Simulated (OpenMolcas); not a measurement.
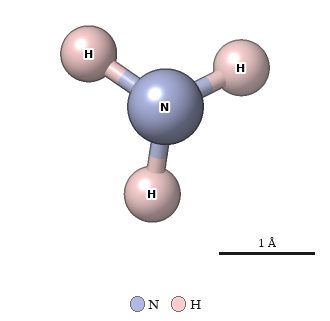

*The structure as given in the input (ball-and-stick view, seen on its broad side).*

**Excited-state calculation of NH3 (part 1 of 3)**

System: NH3, SMILES N.
Method: CASPT2/ANO-S-VDZ (OpenMolcas 26.06).

The geometry comes from this level: PBE0-D4/def2-TZVP.

Input file
```
* H3N CASPT2

&gateway
 coord
 4
 bohr
 N     -0.13211075     0.47142998     0.20962732
 H      0.92685397    -0.57035714     1.41574502
 H     -1.67709414    -0.57058391    -0.22470733
 H      0.88235092     0.66949217    -1.40066500
 basis
 ANO-S-VDZ
 group
 NoSym

&seward

&rasscf
 fileorb
 $CurrDir/step2.RasOrb
 spin
 1
 nactel
 2 0 0
 inactive
 4
 ras2
 2
 ciroot
 3 3 1
 orblisting
 Nothing
 orbappear
 Compact

&caspt2
 rmultistate
 all
 ipea
 0.25

&rassi
 nrofjobiphs
 1 all
 iphnames
 JOBMIX
 ejob
```

Launched with:
```bash
export MOLCAS_MEM=1860
pymolcas step4.inp > step4.log
```

What the program printed
```
--- Start Module: gateway ---

                                              &GATEWAY

                       available to each process: 1.9 GB of memory, 1 thread

++    Symmetry information:
      ---------------------

                    Character Table for C1

                             E
                    a        1  x, y, xy, Rz, z, xz, Ry, yz, Rx, I
--

++    Basis set information:
      ----------------------

      Basis set label: N.ANO-S...3S2P.

      Electronic valence basis set:
      ------------------
      Associated Effective Charge   7.000000 au
      Associated Actual Charge      7.000000 au
      Nuclear Model: Point charge

      Shell  nPrim  nBasis  Cartesian Spherical Contaminant
         s      10       3        X
         p       6       2        X

      Basis set label: H.ANO-S...2S.

      Electronic valence basis set:
      ------------------
      Associated Effective Charge   1.000000 au
      Associated Actual Charge      1.000000 au
      Nuclear Model: Point charge

      Shell  nPrim  nBasis  Cartesian Spherical Contaminant
         s       7       2        X
--

++    Molecular structure info:
      -------------------------

                    ************************************************
                    **** Cartesian Coordinates / bohr, angstrom ****
                    ************************************************

     Center  Label                x              y              z                     x              y              z
        1      N1              -0.132111       0.471430       0.209627             -0.069910       0.249470       0.110930
        2      H2               0.926854      -0.570357       1.415745              0.490470      -0.301820       0.749180
        3      H3              -1.677094      -0.570584      -0.224707             -0.887480      -0.301940      -0.118910
        4      H4               0.882351       0.669492      -1.400665              0.466920       0.354280      -0.741200

                    ***************************************
                    *    InterNuclear Distances / bohr    *
                    ***************************************

               1 N1            2 H2            3 H3            4 H4
    1 N1       0.000000
    2 H2       1.913491        0.000000
    3 H3       1.913482        3.077601        0.000000
    4 H4       1.913479        3.077559        3.077568        0.000000

                    *******************************************
                    *    InterNuclear Distances / angstrom    *
                    *******************************************

               1 N1            2 H2            3 H3            4 H4
    1 N1       0.000000
    2 H2       1.012576        0.000000
    3 H3       1.012571        1.628596        0.000000
    4 H4       1.012570        1.628574        1.628579        0.000000

                    **************************************
                    *    Valence Bond Angles / degree    *
                    **************************************
                          Atom centers                 Phi
                      2 H2       1 N1       3 H3       107.06
                      2 H2       1 N1       4 H4       107.06
                      3 H3       1 N1       4 H4       107.06
--

            Nuclear Potential Energy             11.94953902 au

--- Stop Module: gateway /rc=_RC_ALL_IS_WELL_ ---

--- Start Module: seward ---

                                              &SEWARD

                       available to each process: 1.9 GB of memory, 1 thread

               SEWARD will generate:
                  Multipole Moment integrals up to order  2
                  Kinetic Energy integrals
                  Nuclear Attraction integrals (point charge)
                  One-Electron Hamiltonian integrals
                  Velocity integrals
                  Orbital angular momentum around ( -0.1008   0.3598   0.1600 )
                  Velocity quadrupole around ( -0.1008   0.3598   0.1600 )
                  Two-Electron Repulsion integrals

                   Integrals are discarded if absolute value <: 1.00E-14
                   Integral cutoff threshold is set to       <: 1.00E-16

            Nuclear Potential Energy             11.94953902 au

      Basis set specifications :
      Symmetry species         a
      Basis functions           15

--- Stop Module: seward /rc=_RC_ALL_IS_WELL_ ---

--- Start Module: rasscf ---

                                              &RASSCF

                       available to each process: 1.9 GB of memory, 1 thread

      Header of the ONEINT file:
      --------------------------

      OrdInt status: non-squared

      Cartesian coordinates in angstrom:
      -----------------------------------------------------
      No.  Label        X            Y            Z
      -----------------------------------------------------
       1   N1        -0.06991000   0.24947000   0.11093000
       2   H2         0.49047000  -0.30182000   0.74918000
       3   H3        -0.88748000  -0.30194000  -0.11891000
       4   H4         0.46692000   0.35428000  -0.74120000
      -----------------------------------------------------
      Nuclear repulsion energy =   11.94953902

++    Wave function specifications:
      -----------------------------

      Number of closed shell electrons           8
      Number of electrons in active shells       2
      Max number of holes in RAS1 space          0
      Max nr of electrons in RAS3 space          0
      Number of inactive orbitals                4
      Number of active orbitals                  2
      Number of secondary orbitals               9
      Spin quantum number                      0.0
      State symmetry                             1
--

++    Orbital specifications:
      -----------------------

      Symmetry species                           1
                                                 a
      Frozen orbitals                            0
      Inactive orbitals                          4
      Active orbitals                            2
      RAS1 orbitals                              0
      RAS2 orbitals                              2
      RAS3 orbitals                              0
      Secondary orbitals                         9
      Deleted orbitals                           0
      Number of basis functions                 15
--

++    CI expansion specifications:
      ----------------------------

      Number of CSFs                             3
      Number of spin combinations                3
      Number of determinants                     4
      Number of root(s) required                 3
      Root chosen for geometry opt.              3
      CI roots used                              1     2     3
      weights                                0.333 0.333 0.333
      highest root included in the CI            3
      max. size of the explicit Hamiltonian      3
--

++    Optimization specifications:
      ----------------------------

      RASSCF algorithm: Conventional
      Maximum number of macro iterations       200
      Maximum number of SX iterations          100
      Threshold for RASSCF energy            1.000E-08
      Threshold for max MO rotation          1.000E-01
      Threshold for max BLB element          1.000E-04
      Level shift parameter                  5.000E-01
      Make Quasi-Newton update
--

      The MO-coefficients are taken from the file:
      step2.RasOrb
      Title: RASSCF average (pseudo-natural) orbitals

      Total molecular charge    0.00

      ************************************************************************************************************************
      *                                            Wave function control section                                             *
      ************************************************************************************************************************

                                         RASSCF iterations: Energy and convergence statistics
                                         ----------------------------------------------------

          iter iter root      energy       change     param      element    value   shift minimum  type update hh:mm:ss
 Nr of preliminary CI iterations:   1
        1   1    2    0   -55.83524134    0.00E+00  -2.08E-07    2  12 1  4.00E-07   0.10   0.00    SX    NO    0:00:00
        2   1    2    0   -55.83524134   -5.26E-13  -8.28E-08    2  12 1  1.51E-07   0.10   0.00    SX    NO    0:00:00
        3   1    1    0   -55.83524134    8.53E-14   0.00E+00    5  15 1 -3.32E-08   0.10   0.00    SX    NO    0:00:00
        4   1    1    0   -55.83524134   -7.11E-15   0.00E+00    5  15 1 -3.32E-08   0.10   0.00    SX    NO    0:00:00
      Convergence after  4 iterations
        5   1    1    0   -55.83524134    4.26E-14   0.00E+00    5  15 1 -3.32E-08   0.10   0.00    SX    NO    0:00:00

      ************************************************************************************************************************
                                                      Wave function printout:
                       occupation of active orbitals, and spin coupling of open shells (u,d: Spin up or down)
      ************************************************************************************************************************

      Note: transformation to natural orbitals
      has been made, which may change the order of the CSFs.

      printout of CI-coefficients larger than  0.05 for root  1
      energy=     -56.127620
      conf/sym  11     Coeff  Weight
             2  ud  -0.10884 0.01185
             3  02   0.99395 0.98795

      printout of CI-coefficients larger than  0.05 for root  2
      energy=     -55.914750
      conf/sym  11     Coeff  Weight
             1  20  -0.06928 0.00480
             2  ud   0.99178 0.98362
             3  02   0.10759 0.01158

      printout of CI-coefficients larger than  0.05 for root  3
      energy=     -55.463354
      conf/sym  11     Coeff  Weight
             1  20   0.99749 0.99499
             2  ud   0.06731 0.00453

      Natural orbitals and occupation numbers for root  1
      sym 1:   0.000823   1.999177

      Natural orbitals and occupation numbers for root  2
      sym 1:   0.945844   1.054156

      Natural orbitals and occupation numbers for root  3
      sym 1:   1.999236   0.000764

      ************************************************************************************************************************
      *                                                    Final results                                                     *
      ************************************************************************************************************************

++    Final optimization conditions:
      ------------------------------

      Average CI energy                             -55.83524134
      RASSCF energy for state  3                    -55.46335389
      Super-CI energy                                 0.00000000
      RASSCF energy change                            0.00000000
      Max change in MO coefficients               0.000E+00
      Max non-diagonal density matrix element     0.000E+00
      Maximum BLB matrix element                 -3.321E-08
      (orbital pair   5,  15 in symmetry   1)
      Norm of electronic gradient            3.557E-01
--

      Final state energy(ies):
      ------------------------

::    RASSCF root number  1 Total energy:    -56.12762025
::    RASSCF root number  2 Total energy:    -55.91474986
::    RASSCF root number  3 Total energy:    -55.46335389
      Von Neumann Entropy (Root   1) =  0.00522

      Mulliken population analysis for root number:  1
      -----------------------------------------------

++    Molecular charges:
      ------------------

      Mulliken charges per centre
      ---------------------------

                N1      H2      H3      H4
      Total    8.0208  0.6597  0.6597  0.6597

      N-E     -1.0208  0.3403  0.3403  0.3403

      Total electronic charge=   10.000000

      Total            charge=   -0.000000
--

      Expectation values of various properties for root number:  1
      -----------------------------------------------------------

++    Molecular properties:
      ---------------------

      Charge (e):
                      =   -0.0000
      Dipole Moment (debye):
      Origin of the operator (angstrom)=   -0.0534    0.1904    0.0847
                   X=  7.1038E-01               Y= -2.5350E+00               Z= -1.1272E+00           Total=  2.8639E+00
      Quadrupole Moment (debye*angstrom):
      Origin of the operator (angstrom)=   -0.0534    0.1904    0.0847
                  XX= -5.8479E+00              XY=  8.6112E-01              XZ=  3.8293E-01              YY= -8.6798E+00
                  YZ= -1.3665E+00              ZZ= -6.2143E+00
      In traceless form (debye*angstrom)
                  XX=  1.5991E+00              XY=  1.2917E+00              XZ=  5.7440E-01              YY= -2.6487E+00
                  YZ= -2.0497E+00              ZZ=  1.0496E+00
--

      LoProp population analysis for root number:  1
      -----------------------------------------------

++    LoProp analysis:
      ----------------

++    Static properties:
      ------------------

      LoProp Charges per center

                   N1       H2       H3       H4
      Nuclear      7.0000   1.0000   1.0000   1.0000
      Electronic  -7.9778  -0.6741  -0.6741  -0.6741

      Total       -0.9778   0.3259   0.3259   0.3259
--

      Natural Bond Order analysis for root number:  1

++    Natural Bond Order analysis
      ---------------------------
      Based on LoProp computed density
      -------------------------------------------------------------------------------------
      Atom A       Atom B       Bond Order
      -------------------------------------------------------------------------------------
      NBO located      0.998 non-bonded electrons on atom N1
      The remaining    5.005 electrons are to be considered as diffuse
--

--

      Von Neumann Entropy (Root   2) =  0.99788

      Mulliken population analysis for root number:  2
      -----------------------------------------------

++    Molecular charges:
      ------------------
```

The OpenMolcas run behind this (4 atoms in its input) took 1.9 s (wall time) on one thread of Intel Xeon 6975P-C (Granite Rapids). The host was shared with other jobs, which can slow a run.
